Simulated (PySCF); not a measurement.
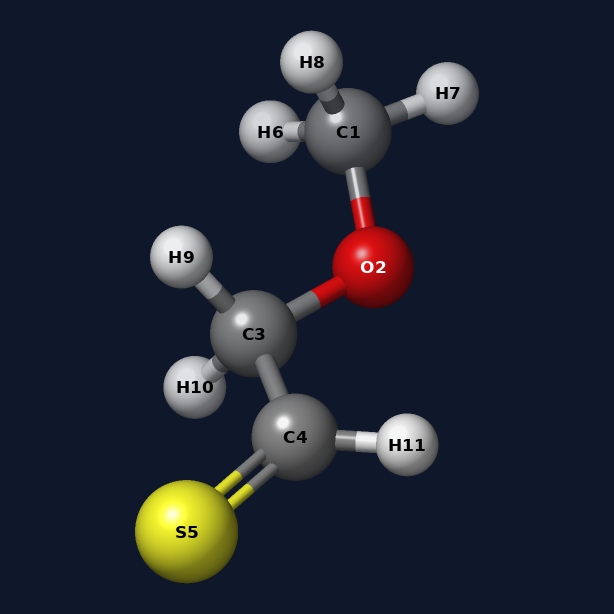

Geometry: an image of a reaction path computed with GFN2-xTB, not a minimum. Electric field gradients from the ground-state density, B3LYP/pcJ-1 (PySCF 2.14.0), non-relativistic apart from any core potentials.

Give the largest field-gradient component, the quadrupole coupling constant and the asymmetry for 17O at O2 (Q = −25.6 mb), 33S at S5 (Q = −67.81 mb), 2H at H6 (Q = 2.86 mb), 2H at H7 (Q = 2.86 mb), 2H at H8 (Q = 2.86 mb), 2H at H9 (Q = 2.86 mb).

| atom | V_zz (a.u.) | e²qQ/h (MHz) | η |
| --- | --- | --- | --- |
| O2 | −2.052 | 12.34 | 0.98 |
| S5 | −3.002 | 47.8 | 0.33 |
| H6 | 0.282 | 0.190 | 0.09 |
| H7 | 0.297 | 0.199 | 0.07 |
| H8 | 0.279 | 0.188 | 0.09 |
| H9 | 0.267 | 0.180 | 0.09 |

Run time: the B3LYP/pcJ-1 indirect spin-spin coupling run behind this (11 atoms in its input) took 17 s of wall time on one thread of Arm Neoverse V1, with a peak memory of 0.85 GiB. The host was shared with other jobs.
